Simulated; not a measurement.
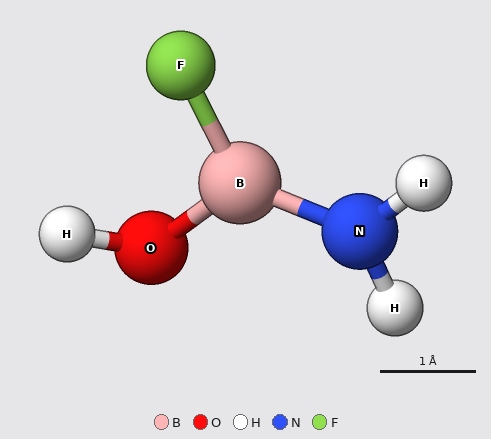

**Figure 1.** The input geometry (ball-and-stick view, seen at a tilt).

# Run report: BNH$_{3}$OF, molecular dynamics (part 1 of 4)

BNH$_{3}$OF, computed with RKS revPBE-D4/def2-SVP.

It belongs to a series of runs on one base structure; here: dynamics from the last frame of an earlier run.

## The input
```yaml
crystal:
  periodic: [false, false, false]
  atoms:
    - { symbol: B, position_ang: [0.171683, 0.008513, -0.030591] }
    - { symbol: O, position_ang: [-0.031859, -0.478072, 1.285793] }
    - { symbol: H, position_ang: [-0.487273, 0.237898, 1.782252] }
    - { symbol: "N", position_ang: [1.334602, -0.242701, -0.761233] }
    - { symbol: H, position_ang: [2.024017, -0.89719, -0.452197] }
    - { symbol: H, position_ang: [1.451921, 0.051546, -1.705155] }
    - { symbol: F, position_ang: [-0.989463, 0.805707, -0.403341] }
basis:
  gaussian: { orbitals: def2-SVP }
hamiltonian:
  xc: revpbe
  dispersion: d4
md:
  timestep: 0.5
  n_steps: 100
  ensemble: nve
  temperature: 200.0
  initial_velocities: maxwell_boltzmann
  seed: 492307
```

Command:
```bash
dft run input.yaml --threads 1 --pin off --max-ram 2048MiB --backend cpu --events-out ev --progress --plain --runs-dir out
```

## Log
```
Engine: dft, aarch64-unknown-linux-gnu
Functional definition: revPBE
  parameter kappa = 1.245
  parameter beta = 0.06672455060314922
  exchange = pbe_x(kappa = kappa, mu = beta*pi^2/3)
  correlation = pbe_c(beta = beta)
791 factors; their error is unknown
mean field evaluation 1: about -6965.5702 eV, gradient 7.4e1 eV
mean field evaluation 2: about -6945.8215 eV, gradient 1.2e2 eV
mean field evaluation 4: about -6975.2666 eV, gradient 7.7e0 eV
mean field evaluation 8: about -6975.3597 eV, gradient 1.8e-1 eV
mean field evaluation 16: about -6975.3268 eV, gradient 2.0e-5 eV
mean field -6975.32678391 eV, -256.3385312623 hartree, gradient 2.0e-5 eV, S^2 0.000000; 0 other end points of the search recorded, 0 dependent functions left out
the calculation of the forces begins
reference -6975.32681846 eV, -256.3385325321 hartree; 16, 16 occupied and 55, 55 virtual orbitals, 791 factors
md step     0: t =     0.00 fs  T =   200.0 K  F+E_penalty+E_count = -6975.63622972 eV  E_kin = 0.129260 eV  conserved = -6975.50696972 eV  (25 SCF iters)
these checks for a lower state are left out or cut short: starts, cluster_reference, orbital_swaps, neighbouring_geometries, increment
791 factors; their error is unknown
mean field -6975.32848628 eV, -256.3385938233 hartree, gradient 1.4e-5 eV, S^2 0.000000; 0 other end points of the search recorded, 0 dependent functions left out
the calculation of the forces begins
reference -6975.32852083 eV, -256.3385950930 hartree; 16, 16 occupied and 55, 55 virtual orbitals, 791 factors
md step     1: t =     0.50 fs  T =   202.0 K  F+E_penalty+E_count = -6975.63754299 eV  E_kin = 0.130560 eV  conserved = -6975.50698286 eV  (29 SCF iters, 3 dispersion substeps)
[... from here on the SCF iterations and repeated set-up lines of each step are left out, up to the last step ...]
md step     2: t =     1.00 fs  T =   208.2 K  F+E_penalty+E_count = -6975.64154256 eV  E_kin = 0.134567 eV  conserved = -6975.50697550 eV  (28 SCF iters, 3 dispersion substeps)
md step     3: t =     1.50 fs  T =   218.6 K  F+E_penalty+E_count = -6975.64825649 eV  E_kin = 0.141271 eV  conserved = -6975.50698569 eV  (28 SCF iters, 3 dispersion substeps)
md step     4: t =     2.00 fs  T =   232.7 K  F+E_penalty+E_count = -6975.65744091 eV  E_kin = 0.150404 eV  conserved = -6975.50703741 eV  (28 SCF iters, 3 dispersion substeps)
md step     5: t =     2.50 fs  T =   249.3 K  F+E_penalty+E_count = -6975.66822628 eV  E_kin = 0.161106 eV  conserved = -6975.50712020 eV  (28 SCF iters, 3 dispersion substeps)
md step     6: t =     3.00 fs  T =   266.2 K  F+E_penalty+E_count = -6975.67925921 eV  E_kin = 0.172055 eV  conserved = -6975.50720393 eV  (27 SCF iters, 3 dispersion substeps)
md step     7: t =     3.50 fs  T =   281.4 K  F+E_penalty+E_count = -6975.68915623 eV  E_kin = 0.181896 eV  conserved = -6975.50726007 eV  (27 SCF iters, 3 dispersion substeps)
md step     8: t =     4.00 fs  T =   293.5 K  F+E_penalty+E_count = -6975.69695830 eV  E_kin = 0.189687 eV  conserved = -6975.50727109 eV  (27 SCF iters, 3 dispersion substeps)
md step     9: t =     4.50 fs  T =   302.0 K  F+E_penalty+E_count = -6975.70241812 eV  E_kin = 0.195181 eV  conserved = -6975.50723672 eV  (27 SCF iters, 3 dispersion substeps)
md step    10: t =     5.00 fs  T =   307.7 K  F+E_penalty+E_count = -6975.70602464 eV  E_kin = 0.198851 eV  conserved = -6975.50717393 eV  (28 SCF iters, 3 dispersion substeps)
md step    11: t =     5.50 fs  T =   312.0 K  F+E_penalty+E_count = -6975.70874209 eV  E_kin = 0.201631 eV  conserved = -6975.50711108 eV  (27 SCF iters, 3 dispersion substeps)
md step    12: t =     6.00 fs  T =   316.4 K  F+E_penalty+E_count = -6975.71157077 eV  E_kin = 0.204498 eV  conserved = -6975.50707302 eV  (27 SCF iters, 3 dispersion substeps)
md step    13: t =     6.50 fs  T =   322.0 K  F+E_penalty+E_count = -6975.71515221 eV  E_kin = 0.208082 eV  conserved = -6975.50707032 eV  (28 SCF iters, 3 dispersion substeps)
md step    14: t =     7.00 fs  T =   328.8 K  F+E_penalty+E_count = -6975.71958402 eV  E_kin = 0.212484 eV  conserved = -6975.50709987 eV  (27 SCF iters, 3 dispersion substeps)
md step    15: t =     7.50 fs  T =   336.2 K  F+E_penalty+E_count = -6975.72444618 eV  E_kin = 0.217294 eV  conserved = -6975.50715214 eV  (27 SCF iters, 3 dispersion substeps)
md step    16: t =     8.00 fs  T =   343.1 K  F+E_penalty+E_count = -6975.72894666 eV  E_kin = 0.221734 eV  conserved = -6975.50721245 eV  (27 SCF iters, 3 dispersion substeps)
md step    17: t =     8.50 fs  T =   348.0 K  F+E_penalty+E_count = -6975.73217367 eV  E_kin = 0.224922 eV  conserved = -6975.50725205 eV  (27 SCF iters, 3 dispersion substeps)
md step    18: t =     9.00 fs  T =   350.2 K  F+E_penalty+E_count = -6975.73356213 eV  E_kin = 0.226335 eV  conserved = -6975.50722702 eV  (26 SCF iters, 3 dispersion substeps)
md step    19: t =     9.50 fs  T =   350.4 K  F+E_penalty+E_count = -6975.73354913 eV  E_kin = 0.226442 eV  conserved = -6975.50710757 eV  (27 SCF iters, 3 dispersion substeps)
md step    20: t =    10.00 fs  T =   351.3 K  F+E_penalty+E_count = -6975.73397421 eV  E_kin = 0.227052 eV  conserved = -6975.50692212 eV  (28 SCF iters, 3 dispersion substeps)
md step    21: t =    10.50 fs  T =   357.2 K  F+E_penalty+E_count = -6975.73760447 eV  E_kin = 0.230840 eV  conserved = -6975.50676449 eV  (28 SCF iters, 3 dispersion substeps)
md step    22: t =    11.00 fs  T =   371.4 K  F+E_penalty+E_count = -6975.74673971 eV  E_kin = 0.240008 eV  conserved = -6975.50673126 eV  (28 SCF iters, 3 dispersion substeps)
md step    23: t =    11.50 fs  T =   394.5 K  F+E_penalty+E_count = -6975.76180229 eV  E_kin = 0.254957 eV  conserved = -6975.50684498 eV  (28 SCF iters, 3 dispersion substeps)
md step    24: t =    12.00 fs  T =   423.9 K  F+E_penalty+E_count = -6975.78101700 eV  E_kin = 0.273980 eV  conserved = -6975.50703720 eV  (28 SCF iters, 3 dispersion substeps)
md step    25: t =    12.50 fs  T =   455.3 K  F+E_penalty+E_count = -6975.80143569 eV  E_kin = 0.294234 eV  conserved = -6975.50720122 eV  (28 SCF iters, 3 dispersion substeps)
md step    26: t =    13.00 fs  T =   484.7 K  F+E_penalty+E_count = -6975.82055173 eV  E_kin = 0.313291 eV  conserved = -6975.50726057 eV  (28 SCF iters, 3 dispersion substeps)
md step    27: t =    13.50 fs  T =   511.0 K  F+E_penalty+E_count = -6975.83748219 eV  E_kin = 0.330277 eV  conserved = -6975.50720474 eV  (28 SCF iters, 3 dispersion substeps)
md step    28: t =    14.00 fs  T =   535.5 K  F+E_penalty+E_count = -6975.85315490 eV  E_kin = 0.346073 eV  conserved = -6975.50708155 eV  (28 SCF iters, 3 dispersion substeps)
md step    29: t =    14.50 fs  T =   561.1 K  F+E_penalty+E_count = -6975.86958603 eV  E_kin = 0.362622 eV  conserved = -6975.50696417 eV  (28 SCF iters, 3 dispersion substeps)
md step    30: t =    15.00 fs  T =   590.8 K  F+E_penalty+E_count = -6975.88873982 eV  E_kin = 0.381823 eV  conserved = -6975.50691641 eV  (28 SCF iters, 3 dispersion substeps)
md step    31: t =    15.50 fs  T =   625.9 K  F+E_penalty+E_count = -6975.91150898 eV  E_kin = 0.404537 eV  conserved = -6975.50697209 eV  (28 SCF iters, 3 dispersion substeps)
md step    32: t =    16.00 fs  T =   665.4 K  F+E_penalty+E_count = -6975.93715220 eV  E_kin = 0.430021 eV  conserved = -6975.50713153 eV  (28 SCF iters, 3 dispersion substeps)
md step    33: t =    16.50 fs  T =   705.4 K  F+E_penalty+E_count = -6975.96326657 eV  E_kin = 0.455899 eV  conserved = -6975.50736785 eV  (28 SCF iters, 3 dispersion substeps)
md step    34: t =    17.00 fs  T =   740.5 K  F+E_penalty+E_count = -6975.98621483 eV  E_kin = 0.478582 eV  conserved = -6975.50763248 eV  (28 SCF iters, 3 dispersion substeps)
md step    35: t =    17.50 fs  T =   764.5 K  F+E_penalty+E_count = -6976.00192256 eV  E_kin = 0.494067 eV  conserved = -6975.50785545 eV  (27 SCF iters, 3 dispersion substeps)
md step    36: t =    18.00 fs  T =   772.2 K  F+E_penalty+E_count = -6976.00701324 eV  E_kin = 0.499062 eV  conserved = -6975.50795110 eV  (27 SCF iters, 3 dispersion substeps)
md step    37: t =    18.50 fs  T =   761.7 K  F+E_penalty+E_count = -6976.00013524 eV  E_kin = 0.492283 eV  conserved = -6975.50785228 eV  (26 SCF iters, 3 dispersion substeps)
md step    38: t =    19.00 fs  T =   735.5 K  F+E_penalty+E_count = -6975.98292875 eV  E_kin = 0.475356 eV  conserved = -6975.50757265 eV  (27 SCF iters, 3 dispersion substeps)
md step    39: t =    19.50 fs  T =   700.1 K  F+E_penalty+E_count = -6975.95974042 eV  E_kin = 0.452502 eV  conserved = -6975.50723839 eV  (27 SCF iters, 3 dispersion substeps)
md step    40: t =    20.00 fs  T =   663.2 K  F+E_penalty+E_count = -6975.93568012 eV  E_kin = 0.428651 eV  conserved = -6975.50702897 eV  (27 SCF iters, 3 dispersion substeps)
md step    41: t =    20.50 fs  T =   629.6 K  F+E_penalty+E_count = -6975.91397026 eV  E_kin = 0.406929 eV  conserved = -6975.50704137 eV  (28 SCF iters, 3 dispersion substeps)
md step    42: t =    21.00 fs  T =   599.3 K  F+E_penalty+E_count = -6975.89452879 eV  E_kin = 0.387318 eV  conserved = -6975.50721101 eV  (28 SCF iters, 3 dispersion substeps)
md step    43: t =    21.50 fs  T =   568.7 K  F+E_penalty+E_count = -6975.87491986 eV  E_kin = 0.367552 eV  conserved = -6975.50736836 eV  (28 SCF iters, 3 dispersion substeps)
md step    44: t =    22.00 fs  T =   534.6 K  F+E_penalty+E_count = -6975.85285861 eV  E_kin = 0.345486 eV  conserved = -6975.50737281 eV  (28 SCF iters, 3 dispersion substeps)
md step    45: t =    22.50 fs  T =   496.9 K  F+E_penalty+E_count = -6975.82834608 eV  E_kin = 0.321150 eV  conserved = -6975.50719636 eV  (28 SCF iters, 3 dispersion substeps)
md step    46: t =    23.00 fs  T =   459.9 K  F+E_penalty+E_count = -6975.80414575 eV  E_kin = 0.297230 eV  conserved = -6975.50691545 eV  (28 SCF iters, 3 dispersion substeps)
md step    47: t =    23.50 fs  T =   430.2 K  F+E_penalty+E_count = -6975.78466539 eV  E_kin = 0.278018 eV  conserved = -6975.50664751 eV  (27 SCF iters, 3 dispersion substeps)
md step    48: t =    24.00 fs  T =   414.1 K  F+E_penalty+E_count = -6975.77415567 eV  E_kin = 0.267665 eV  conserved = -6975.50649071 eV  (27 SCF iters, 3 dispersion substeps)
md step    49: t =    24.50 fs  T =   415.7 K  F+E_penalty+E_count = -6975.77514564 eV  E_kin = 0.268650 eV  conserved = -6975.50649591 eV  (27 SCF iters, 3 dispersion substeps)
md step    50: t =    25.00 fs  T =   434.7 K  F+E_penalty+E_count = -6975.78759319 eV  E_kin = 0.280927 eV  conserved = -6975.50666580 eV  (27 SCF iters, 3 dispersion substeps)
md step    51: t =    25.50 fs  T =   467.0 K  F+E_penalty+E_count = -6975.80879909 eV  E_kin = 0.301831 eV  conserved = -6975.50696817 eV  (28 SCF iters, 3 dispersion substeps)
md step    52: t =    26.00 fs  T =   505.3 K  F+E_penalty+E_count = -6975.83392178 eV  E_kin = 0.326579 eV  conserved = -6975.50734284 eV  (28 SCF iters, 3 dispersion substeps)
md step    53: t =    26.50 fs  T =   540.4 K  F+E_penalty+E_count = -6975.85697562 eV  E_kin = 0.349275 eV  conserved = -6975.50770076 eV  (28 SCF iters, 3 dispersion substeps)
md step    54: t =    27.00 fs  T =   563.8 K  F+E_penalty+E_count = -6975.87230102 eV  E_kin = 0.364375 eV  conserved = -6975.50792590 eV  (28 SCF iters, 3 dispersion substeps)
md step    55: t =    27.50 fs  T =   570.2 K  F+E_penalty+E_count = -6975.87640312 eV  E_kin = 0.368493 eV  conserved = -6975.50790992 eV  (28 SCF iters, 3 dispersion substeps)
md step    56: t =    28.00 fs  T =   560.0 K  F+E_penalty+E_count = -6975.86956862 eV  E_kin = 0.361940 eV  conserved = -6975.50762845 eV  (26 SCF iters, 3 dispersion substeps)
md step    57: t =    28.50 fs  T =   539.9 K  F+E_penalty+E_count = -6975.85612493 eV  E_kin = 0.348919 eV  conserved = -6975.50720636 eV  (28 SCF iters, 3 dispersion substeps)
md step    58: t =    29.00 fs  T =   519.2 K  F+E_penalty+E_count = -6975.84246502 eV  E_kin = 0.335585 eV  conserved = -6975.50687971 eV  (28 SCF iters, 3 dispersion substeps)
md step    59: t =    29.50 fs  T =   505.4 K  F+E_penalty+E_count = -6975.83349466 eV  E_kin = 0.326656 eV  conserved = -6975.50683834 eV  (28 SCF iters, 3 dispersion substeps)
md step    60: t =    30.00 fs  T =   499.4 K  F+E_penalty+E_count = -6975.82983017 eV  E_kin = 0.322755 eV  conserved = -6975.50707564 eV  (28 SCF iters, 3 dispersion substeps)
md step    61: t =    30.50 fs  T =   495.9 K  F+E_penalty+E_count = -6975.82788173 eV  E_kin = 0.320479 eV  conserved = -6975.50740258 eV  (28 SCF iters, 3 dispersion substeps)
md step    62: t =    31.00 fs  T =   487.5 K  F+E_penalty+E_count = -6975.82264490 eV  E_kin = 0.315043 eV  conserved = -6975.50760195 eV  (27 SCF iters, 3 dispersion substeps)
md step    63: t =    31.50 fs  T =   469.5 K  F+E_penalty+E_count = -6975.81098061 eV  E_kin = 0.303411 eV  conserved = -6975.50756921 eV  (27 SCF iters, 3 dispersion substeps)
md step    64: t =    32.00 fs  T =   442.4 K  F+E_penalty+E_count = -6975.79328875 eV  E_kin = 0.285951 eV  conserved = -6975.50733772 eV  (27 SCF iters, 3 dispersion substeps)
md step    65: t =    32.50 fs  T =   411.7 K  F+E_penalty+E_count = -6975.77309792 eV  E_kin = 0.266079 eV  conserved = -6975.50701854 eV  (27 SCF iters, 3 dispersion substeps)
md step    66: t =    33.00 fs  T =   384.7 K  F+E_penalty+E_count = -6975.75539241 eV  E_kin = 0.248662 eV  conserved = -6975.50673024 eV  (28 SCF iters, 3 dispersion substeps)
md step    67: t =    33.50 fs  T =   368.5 K  F+E_penalty+E_count = -6975.74474025 eV  E_kin = 0.238181 eV  conserved = -6975.50655900 eV  (27 SCF iters, 3 dispersion substeps)
md step    68: t =    34.00 fs  T =   367.2 K  F+E_penalty+E_count = -6975.74388219 eV  E_kin = 0.237334 eV  conserved = -6975.50654824 eV  (27 SCF iters, 3 dispersion substeps)
md step    69: t =    34.50 fs  T =   381.1 K  F+E_penalty+E_count = -6975.75298774 eV  E_kin = 0.246284 eV  conserved = -6975.50670331 eV  (28 SCF iters, 3 dispersion substeps)
md step    70: t =    35.00 fs  T =   406.2 K  F+E_penalty+E_count = -6975.76955186 eV  E_kin = 0.262558 eV  conserved = -6975.50699393 eV  (28 SCF iters, 3 dispersion substeps)
md step    71: t =    35.50 fs  T =   435.6 K  F+E_penalty+E_count = -6975.78890394 eV  E_kin = 0.281554 eV  conserved = -6975.50734964 eV  (28 SCF iters, 3 dispersion substeps)
md step    72: t =    36.00 fs  T =   460.6 K  F+E_penalty+E_count = -6975.80537368 eV  E_kin = 0.297716 eV  conserved = -6975.50765795 eV  (27 SCF iters, 3 dispersion substeps)
md step    73: t =    36.50 fs  T =   473.9 K  F+E_penalty+E_count = -6975.81409286 eV  E_kin = 0.306306 eV  conserved = -6975.50778710 eV  (27 SCF iters, 3 dispersion substeps)
md step    74: t =    37.00 fs  T =   472.5 K  F+E_penalty+E_count = -6975.81302998 eV  E_kin = 0.305381 eV  conserved = -6975.50764856 eV  (27 SCF iters, 3 dispersion substeps)
md step    75: t =    37.50 fs  T =   459.5 K  F+E_penalty+E_count = -6975.80426106 eV  E_kin = 0.296977 eV  conserved = -6975.50728412 eV  (26 SCF iters, 3 dispersion substeps)
md step    76: t =    38.00 fs  T =   443.0 K  F+E_penalty+E_count = -6975.79323663 eV  E_kin = 0.286342 eV  conserved = -6975.50689444 eV  (27 SCF iters, 3 dispersion substeps)
md step    77: t =    38.50 fs  T =   431.7 K  F+E_penalty+E_count = -6975.78573266 eV  E_kin = 0.279000 eV  conserved = -6975.50673281 eV  (27 SCF iters, 3 dispersion substeps)
md step    78: t =    39.00 fs  T =   428.9 K  F+E_penalty+E_count = -6975.78410498 eV  E_kin = 0.277190 eV  conserved = -6975.50691449 eV  (27 SCF iters, 3 dispersion substeps)
md step    79: t =    39.50 fs  T =   430.6 K  F+E_penalty+E_count = -6975.78560319 eV  E_kin = 0.278285 eV  conserved = -6975.50731813 eV  (28 SCF iters, 3 dispersion substeps)
md step    80: t =    40.00 fs  T =   427.8 K  F+E_penalty+E_count = -6975.78414376 eV  E_kin = 0.276458 eV  conserved = -6975.50768567 eV  (28 SCF iters, 3 dispersion substeps)
md step    81: t =    40.50 fs  T =   412.1 K  F+E_penalty+E_count = -6975.77412968 eV  E_kin = 0.266316 eV  conserved = -6975.50781386 eV  (28 SCF iters, 3 dispersion substeps)
md step    82: t =    41.00 fs  T =   380.5 K  F+E_penalty+E_count = -6975.75354825 eV  E_kin = 0.245887 eV  conserved = -6975.50766154 eV  (28 SCF iters, 3 dispersion substeps)
md step    83: t =    41.50 fs  T =   336.3 K  F+E_penalty+E_count = -6975.72469707 eV  E_kin = 0.217373 eV  conserved = -6975.50732411 eV  (28 SCF iters, 3 dispersion substeps)
md step    84: t =    42.00 fs  T =   287.6 K  F+E_penalty+E_count = -6975.69280585 eV  E_kin = 0.185859 eV  conserved = -6975.50694720 eV  (28 SCF iters, 3 dispersion substeps)
md step    85: t =    42.50 fs  T =   243.1 K  F+E_penalty+E_count = -6975.66379481 eV  E_kin = 0.157138 eV  conserved = -6975.50665712 eV  (28 SCF iters, 3 dispersion substeps)
md step    86: t =    43.00 fs  T =   210.0 K  F+E_penalty+E_count = -6975.64226370 eV  E_kin = 0.135734 eV  conserved = -6975.50653000 eV  (28 SCF iters, 3 dispersion substeps)
md step    87: t =    43.50 fs  T =   191.3 K  F+E_penalty+E_count = -6975.63024760 eV  E_kin = 0.123661 eV  conserved = -6975.50658679 eV  (28 SCF iters, 3 dispersion substeps)
md step    88: t =    44.00 fs  T =   185.8 K  F+E_penalty+E_count = -6975.62685797 eV  E_kin = 0.120058 eV  conserved = -6975.50679954 eV  (27 SCF iters, 3 dispersion substeps)
md step    89: t =    44.50 fs  T =   188.2 K  F+E_penalty+E_count = -6975.62875279 eV  E_kin = 0.121660 eV  conserved = -6975.50709239 eV  (28 SCF iters, 3 dispersion substeps)
md step    90: t =    45.00 fs  T =   191.9 K  F+E_penalty+E_count = -6975.63137165 eV  E_kin = 0.124020 eV  conserved = -6975.50735148 eV  (28 SCF iters, 3 dispersion substeps)
md step    91: t =    45.50 fs  T =   190.8 K  F+E_penalty+E_count = -6975.63076717 eV  E_kin = 0.123319 eV  conserved = -6975.50744833 eV  (28 SCF iters, 3 dispersion substeps)
md step    92: t =    46.00 fs  T =   183.0 K  F+E_penalty+E_count = -6975.62558906 eV  E_kin = 0.118292 eV  conserved = -6975.50729717 eV  (28 SCF iters, 3 dispersion substeps)
md step    93: t =    46.50 fs  T =   172.3 K  F+E_penalty+E_count = -6975.61831600 eV  E_kin = 0.111386 eV  conserved = -6975.50693001 eV  (28 SCF iters, 3 dispersion substeps)
md step    94: t =    47.00 fs  T =   167.3 K  F+E_penalty+E_count = -6975.61464239 eV  E_kin = 0.108113 eV  conserved = -6975.50652968 eV  (27 SCF iters, 3 dispersion substeps)
md step    95: t =    47.50 fs  T =   176.8 K  F+E_penalty+E_count = -6975.62063689 eV  E_kin = 0.114288 eV  conserved = -6975.50634900 eV  (28 SCF iters, 3 dispersion substeps)
md step    96: t =    48.00 fs  T =   204.9 K  F+E_penalty+E_count = -6975.63896869 eV  E_kin = 0.132437 eV  conserved = -6975.50653154 eV  (29 SCF iters, 3 dispersion substeps)
md step    97: t =    48.50 fs  T =   247.3 K  F+E_penalty+E_count = -6975.66682120 eV  E_kin = 0.159835 eV  conserved = -6975.50698578 eV  (28 SCF iters, 3 dispersion substeps)
md step    98: t =    49.00 fs  T =   293.7 K  F+E_penalty+E_count = -6975.69726762 eV  E_kin = 0.189818 eV  conserved = -6975.50744968 eV  (28 SCF iters, 3 dispersion substeps)
md step    99: t =    49.50 fs  T =   333.4 K  F+E_penalty+E_count = -6975.72316133 eV  E_kin = 0.215472 eV  conserved = -6975.50768894 eV  (28 SCF iters, 3 dispersion substeps)
these checks for a lower state are left out or cut short: starts, cluster_reference, orbital_swaps, neighbouring_geometries, increment
791 factors; their error is unknown
mean field -6975.43228966 eV, -256.3424085272 hartree, gradient 1.9e-5 eV, S^2 0.000000; 0 other end points of the search recorded, 0 dependent functions left out
the calculation of the forces begins
reference -6975.43232542 eV, -256.3424098413 hartree; 16, 16 occupied and 55, 55 virtual orbitals, 791 factors
791 factors; their error is unknown
mean field evaluation 832: about -6975.4323 eV, gradient 2.0e-5 eV
mean field -6975.43228966 eV, -256.3424085272 hartree, gradient 1.9e-5 eV, S^2 0.000000; 1 other end points of the search recorded, 0 dependent functions left out
the calculation of the forces begins
reference -6975.43232542 eV, -256.3424098413 hartree; 16, 16 occupied and 55, 55 virtual orbitals, 791 factors
md step   100: t =    50.00 fs  T =   360.6 K  F+E_penalty+E_count = -6975.74070697 eV  E_kin = 0.233075 eV  conserved = -6975.50763243 eV  (26 SCF iters, 3 dispersion substeps)
```

Cost: the revPBE-D4/def2-SVP dynamics run behind this (7 atoms in its input) took 2.4 min (wall time) on one thread of Arm Neoverse V1, with a peak memory of 0.11 GiB. The host was shared with other jobs. The program was a development build.
